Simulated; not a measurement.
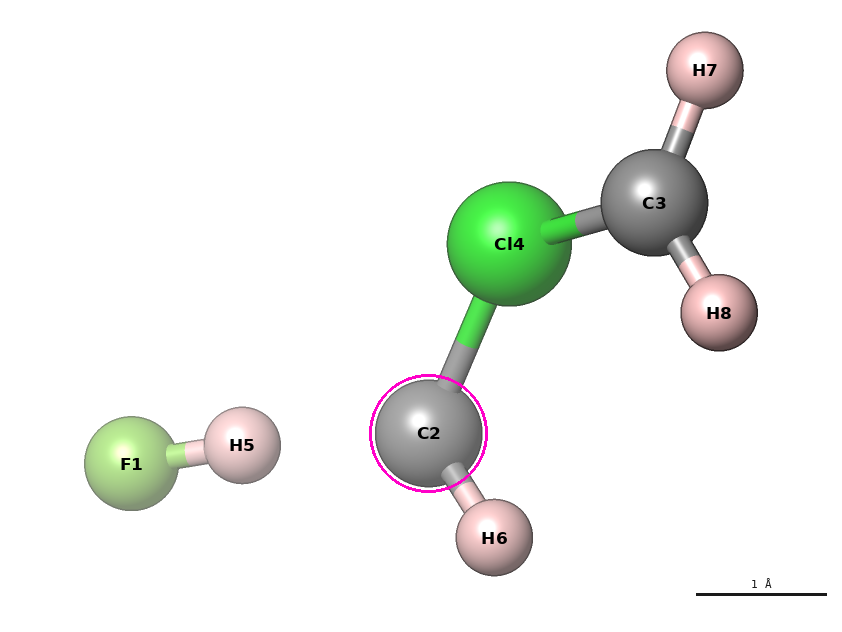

Orthographic view. Atoms fade into the background with distance from the viewer. The geometry was computed by an optimisation with PBE-D4/def2-SVP. No frequency run is at hand to confirm it as a minimum.

**Which atoms are bonded to the circled atom?**

The circled atom is C2; it is bonded to Cl4, H6.

**Which atom is nearest the viewer?**

H8, 1.6 Å in front of the mean position.

**Which two atoms are farthest apart in space?**

F1 and H7, 6.16 Å.

**Of C3 and Cl4, which is nearer the viewer?**

C3; the bond to Cl4 points away from the viewer, so it looks shorter than its 1.69 Å.

Run time: the run behind this (8 atoms in its input) needed 81 s on 2 threads of Arm Neoverse V2. The host was shared, so the time is rough. The program was a development build.
